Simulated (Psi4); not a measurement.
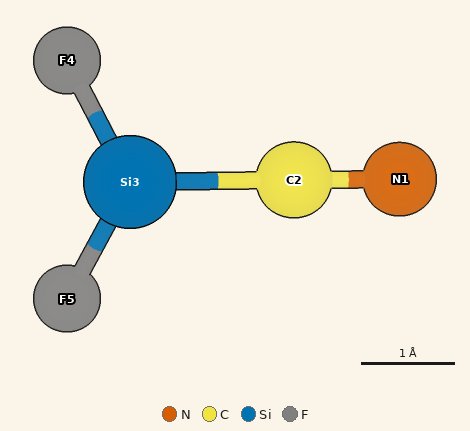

**Figure 1.** The structure as given in the input (ball-and-stick view, seen on its broad side; atoms are numbered from 1 in the order of the input).

## Single-point calculation, with input and output: CF₂NSi (charge +1)

The run: single-point calculation of CF₂NSi, charge +1. Method and program: M06-2X/aug-cc-pVDZ, RKS (Psi4 1.11).

The geometry is that of the parent species in another charge or spin state. The geometry comes from this level: PBE0-D4/def2-TZVP.

**Log**
```
Psi4 1.11 release

   => Loading Basis Set <=

    Name: AUG-CC-PVDZ
    Role: ORBITAL
    Keyword: BASIS

         ---------------------------------------------------------
                                   SCF
                              RKS Reference
                        1 Threads,   2098 MiB Core
         ---------------------------------------------------------

  ==> Geometry <==

    Molecular point group: c1
    Full point group: C1

    Geometry (in Angstrom), charge = 1, multiplicity = 1:

       Center              X                  Y                   Z               Mass
    ------------   -----------------  -----------------  -----------------  -----------------
         N            1.568620617295    -1.212542188367     1.568699127262    14.003074004430
         C            0.885520617295    -0.675142188367     0.811899127262    12.000000000000
         SI          -0.050279382705     0.105357811633    -0.569100872738    27.976926534650
         F           -1.513079382705    -0.491142188367    -0.553100872738    18.998403162730
         F           -0.128379382705     1.656157811633    -0.277900872738    18.998403162730

  Running in c1 symmetry.

  Rotational constants: A =      0.24109  B =      0.10108  C =      0.07582 [cm^-1]
  Rotational constants: A =   7227.81044  B =   3030.17757  C =   2273.13906 [MHz]
  Nuclear repulsion =  200.026103011271232

  Charge       = 1
  Multiplicity = 1
  Electrons    = 44
  Nalpha       = 22
  Nbeta        = 22

  ==> Algorithm <==

  SCF Algorithm Type is PK.
  DIIS enabled.
  MOM disabled.
  Fractional occupation disabled.
  Guess Type is SAD.
  Energy threshold   = 1.00e-09
  Density threshold  = 1.00e-08
  Integral threshold = 1.00e-12

  ==> Primary Basis <==

  Basis Set: AUG-CC-PVDZ
    Blend: AUG-CC-PVDZ
    Number of shells: 47
    Number of basis functions: 119
    Number of Cartesian functions: 129
    Spherical Harmonics?: true
    Max angular momentum: 2

  ==> DFT Potential <==

   => LibXC <=

    Version 7.1.2

   => Composite Functional: M06-2X <=

    Deriv               =              1
    GGA                 =           TRUE
    Meta                =           TRUE

    Exchange Hybrid     =           TRUE
    MP2 Hybrid          =          FALSE

   => Exchange Functionals <=

    1.0000   XC_HYB_MGGA_X_M06_2X

   => Exact (HF) Exchange <=

    0.5400               HF

   => Correlation Functionals <=

    1.0000   XC_MGGA_C_M06_2X

   => LibXC Density Thresholds  <==

    XC_MGGA_C_M06_2X:  1.00E-12
    XC_HYB_MGGA_X_M06_2X:  1.00E-15

   => Molecular Quadrature <=

    Radial Scheme          =       TREUTLER
    Pruning Scheme         =           NONE
    Nuclear Scheme         =       TREUTLER

    Blocking Scheme        =         OCTREE
    BS radius alpha        =              1
    Pruning alpha          =              1
    Radial Points          =             99
    Spherical Points       =            590
    Total Points           =         284142
    Total Blocks           =           2130
    Max Points             =            256
    Max Functions          =            119
    Weights Tolerance      =       1.00E-15

  ==> Integral Setup <==

  Using in-core PK algorithm.
   Calculation information:
      Number of atoms:                   5
      Number of AO shells:              47
      Number of primitives:            153
      Number of atomic orbitals:       129
      Number of basis functions:       119

      Integral cutoff                 1.00e-12
      Number of threads:                 1

  Performing in-core PK
  Using 50986740 doubles for integral storage.
  We computed 611574 shell quartets total.
  Whereas there are 636756 unique shell quartets.

  ==> DiskJK: Disk-Based J/K Matrices <==

    J tasked:                  Yes
    K tasked:                  Yes
    wK tasked:                  No
    Memory [MiB]:             1529
    Schwarz Cutoff:          1E-12

  Cached 2.1% of DFT collocation blocks in 0.043 [GiB].

  Minimum eigenvalue in the overlap matrix is 3.5970546900E-04.
  Reciprocal condition number of the overlap matrix is 5.2835219105E-05.
    Using symmetric orthogonalization.

  ==> Pre-Iterations <==

  SCF Guess: Superposition of Atomic Densities via on-the-fly atomic UHF (no occupation information).

   -------------------------
    Irrep   Nso     Nmo
   -------------------------
     A        119     119
   -------------------------
    Total     119     119
   -------------------------

  ==> Iterations <==

                        Total Energy        Delta E     RMS |[F,P]|

   @RKS iter SAD:  -581.05693848429257   -5.81057e+02   0.00000e+00
   @RKS iter   1:  -581.42708521245413   -3.70147e-01   5.07629e-03 DIIS/ADIIS
   @RKS iter   2:  -580.03568432015675    1.39140e+00   1.32976e-02 DIIS/ADIIS
   @RKS iter   3:  -581.56281194135624   -1.52713e+00   3.01793e-03 DIIS/ADIIS
   @RKS iter   4:  -581.61215474207995   -4.93428e-02   7.00610e-04 DIIS/ADIIS
   @RKS iter   5:  -581.61549672003287   -3.34198e-03   1.66023e-04 DIIS/ADIIS
   @RKS iter   6:  -581.61573166527819   -2.34945e-04   1.18552e-04 DIIS/ADIIS
   @RKS iter   7:  -581.61582963794467   -9.79727e-05   2.78516e-05 DIIS
   @RKS iter   8:  -581.61584058745382   -1.09495e-05   6.19000e-06 DIIS
   @RKS iter   9:  -581.61584149954319   -9.12089e-07   1.63286e-06 DIIS
   @RKS iter  10:  -581.61584159619395   -9.66508e-08   4.17813e-07 DIIS
   @RKS iter  11:  -581.61584160248901   -6.29507e-09   1.16122e-07 DIIS
   @RKS iter  12:  -581.61584160286736   -3.78350e-10   3.55371e-08 DIIS
   @RKS iter  13:  -581.61584160291090   -4.35421e-11   7.98637e-09 DIIS
  Energy and wave function converged.

  ==> Post-Iterations <==

   Electrons on quadrature grid:
      Ntotal   =   43.9999957988 ; deviation = -4.201e-06

    Orbital Energies [Eh]
    ---------------------

    Doubly Occupied:

       1A    -67.525438     2A    -25.575674     3A    -25.575667
       4A    -15.054210     5A    -10.846672     6A     -6.031946
       7A     -4.343785     8A     -4.340267     9A     -4.338969
      10A     -1.652643    11A     -1.632839    12A     -1.277482
      13A     -0.983347    14A     -0.888349    15A     -0.881764
      16A     -0.848417    17A     -0.816771    18A     -0.814721
      19A     -0.807145    20A     -0.689429    21A     -0.669601
      22A     -0.668910

    Virtual:

      23A     -0.442473    24A     -0.251872    25A     -0.241517
      26A     -0.152290    27A     -0.138025    28A     -0.136540
      29A     -0.121960    30A     -0.104928    31A     -0.085169
      32A     -0.062280    33A     -0.056745    34A     -0.056375
      35A     -0.045622    36A     -0.025030    37A     -0.021807
      38A     -0.008599    39A      0.028542    40A      0.035519
      41A      0.035665    42A      0.045419    43A      0.049725
      44A      0.060481    45A      0.071872    46A      0.078938
      47A      0.096047    48A      0.097763    49A      0.113006
      50A      0.132227    51A      0.155243    52A      0.178936
      53A      0.193052    54A      0.210649    55A      0.237080
      56A      0.251451    57A      0.254479    58A      0.274051
      59A      0.310640    60A      0.329498    61A      0.346382
      62A      0.415525    63A      0.430258    64A      0.446867
      65A      0.457815    66A      0.463156    67A      0.524522
      68A      0.556913    69A      0.594979    70A      0.617987
      71A      0.654849    72A      0.658710    73A      0.679764
      74A      0.710341    75A      0.719729    76A      0.861113
      77A      0.951939    78A      0.970530    79A      0.991616
      80A      1.070390    81A      1.097011    82A      1.104464
      83A      1.129871    84A      1.140504    85A      1.146580
      86A      1.187881    87A      1.207264    88A      1.227511
      89A      1.229472    90A      1.239268    91A      1.263623
      92A      1.264727    93A      1.354659    94A      1.361055
      95A      1.466813    96A      1.518833    97A      1.533314
      98A      1.595058    99A      1.748554   100A      1.753112
     101A      2.002142   102A      2.108969   103A      2.109157
     104A      2.326296   105A      2.353404   106A      2.481265
     107A      2.560650   108A      2.587686   109A      2.894319
     110A      4.228025   111A      4.240773   112A      4.241530
     113A      4.287113   114A      4.341158   115A      4.371264
     116A      4.383399   117A      4.388906   118A      4.421214
     119A      4.421385

    Final Occupation by Irrep:
              A
    DOCC [    22 ]
    NA   [    22 ]
    NB   [    22 ]

  @RKS Final Energy:  -581.61584160291090

   => Energetics <=

    Nuclear Repulsion Energy =            200.0261030112712319
    One-Electron Energy =               -1189.6425779002051968
    Two-Electron Energy =                 433.6612257714539851
    DFT Exchange-Correlation Energy =     -25.6605924854309606
    Empirical Dispersion Energy =           0.0000000000000000
    VV10 Nonlocal Energy =                  0.0000000000000000
    Total Energy =                       -581.6158416029109048

Computation Completed

Properties will be evaluated at   0.000000,   0.000000,   0.000000 [a0]

Properties computed using the SCF density matrix

 Multipole Moments:

 ------------------------------------------------------------------------------------
     Multipole            Electronic (a.u.)      Nuclear  (a.u.)        Total (a.u.)
 ------------------------------------------------------------------------------------

 L = 1.  Multiply by 2.5417464519 to convert [e a0] to [Debye]
 Dipole X            :         -1.1394405            1.5428249            0.4033844
 Dipole Y            :          1.0513892           -1.0932037           -0.0418145
 Dipole Z            :         -2.4704937            0.7669656           -1.7035281
 Magnitude           :                                                    1.7511355

 ------------------------------------------------------------------------------------

	total time  =         46 seconds =       0.77 minutes

Properties will be evaluated at   0.000000,   0.000000,   0.000000 [a0]

Properties computed using the M06-2X density matrix

 Multipole Moments:

 ------------------------------------------------------------------------------------
     Multipole            Electronic (a.u.)      Nuclear  (a.u.)        Total (a.u.)
 ------------------------------------------------------------------------------------

 L = 1.  Multiply by 2.5417464519 to convert [e a0] to [Debye]
 Dipole X            :         -1.1394405            1.5428249            0.4033844
 Dipole Y            :          1.0513892           -1.0932037           -0.0418145
 Dipole Z            :         -2.4704937            0.7669656           -1.7035281
 Magnitude           :                                                    1.7511355

 L = 2.  Multiply by 1.3450342976 to convert [e a0^2] to [Debye ang]
 Quadrupole XX       :       -174.5059553          152.5461821          -21.9597732
 Quadrupole XY       :         43.5282318          -43.5695687           -0.0413368
 Quadrupole XZ       :       -107.6965034          106.3899992           -1.3065042
 Quadrupole YY       :       -165.2710183          142.9812563          -22.2897620
 Quadrupole YZ       :         68.6093956          -68.3518917            0.2575038
 Quadrupole ZZ       :       -121.8638209          104.1444145          -17.7194063
 Traceless XX        :        -20.6256905           19.3222311           -1.3034593
 Traceless YY        :        -11.3907535            9.7573053           -1.6334482
 Traceless ZZ        :         32.0164440          -29.0795364            2.9369075

 ------------------------------------------------------------------------------------
  Lowdin Charges: (a.u.)
   Center  Symbol    Alpha    Beta     Spin     Total
       1     N     3.43063  3.43063  0.00000  0.13874
       2     C     3.06965  3.06965  0.00000 -0.13930
       3    SI     6.35038  6.35038  0.00000  1.29925
       4     F     4.57467  4.57467  0.00000 -0.14935
       5     F     4.57467  4.57467  0.00000 -0.14935

  Total alpha = 22.00000, Total beta = 22.00000, Total charge =  1.00000

  Mayer Bond Indices:

  Irrep: 1 Size: 5 x 5

                 1                   2                   3                   4                   5

    1     0.00000000000000     2.62924108327637     0.12440464886781     0.00943339057731     0.00943358385781
    2     2.62924108327637     0.00000000000000     0.91414477578515     0.03448009765056     0.03449287708329
    3     0.12440464886781     0.91414477578515     0.00000000000000     0.84953657046934     0.84953880848439
    4     0.00943339057731     0.03448009765056     0.84953657046934     0.00000000000000     0.04569176683995
    5     0.00943358385781     0.03449287708329     0.84953880848439     0.04569176683995     0.00000000000000

  Atomic Valences:

 #  #
 Irrep: 1
      1:    2.772512706579303
      2:    3.612358833795376
      3:    2.737624803606693
      4:    0.939141825537158
      5:    0.939157036265444

    Psi4 run time: 0:00:46.62
```

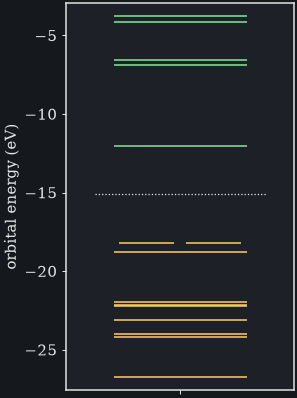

**Figure 2.** Orbital energies near the frontier; the dotted line parts filled from empty levels, and levels within 0.02 eV of each other stand side by side. Highest filled −18.20 eV, lowest empty −12.04 eV, 6.16 eV apart.

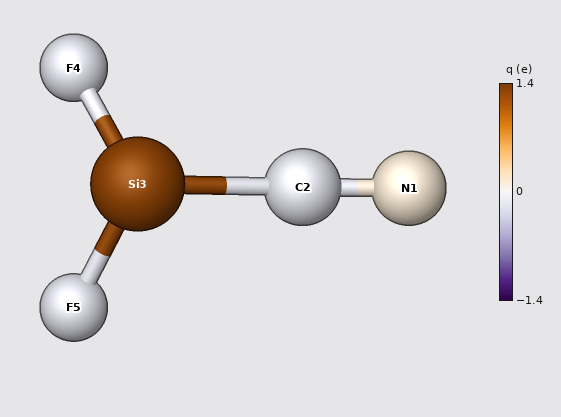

**Figure 3.** Löwdin charges, as the colour of each atom (ball-and-stick view, seen on its broad side; atoms are numbered from 1 in the order of the input). By element: N +0.14, C −0.14, Si +1.30 and F −0.15 e.

This output came from the following input.

**Input (job.in)**
```
memory 2.2 GB

molecule {
  1 1
  N      1.426100    -1.103800     1.364300
  C      0.743000    -0.566400     0.607500
  Si    -0.192800     0.214100    -0.773500
  F     -1.655600    -0.382400    -0.757500
  F     -0.270900     1.764900    -0.482300
  symmetry c1
}

set reference rks
set puream true
set e_convergence 1e-09
set d_convergence 1e-08
set scf_type pk
set dft_radial_points 99
set dft_spherical_points 590

e, wfn = energy('m06-2x/aug-cc-pVDZ', return_wfn=True)
oeprop(wfn, 'QUADRUPOLE', 'LOWDIN_CHARGES', 'MAYER_INDICES', title='M06-2X')
```

Launched with:
```bash
psi4 -n 1 job.in job.out
```

**Key numbers**

| quantity | value |
| --- | --- |
| outcome | converged |
| total energy | −581.615842 hartree |
| basis functions | 119 |
| HOMO | −18.20 eV |
| LUMO | −12.04 eV |
| hardware | 1 thread of AMD EPYC (Zen 3), 176 GiB of memory available, shared host |
| wall time | 48 s |
| peak memory | 0.74 GiB |
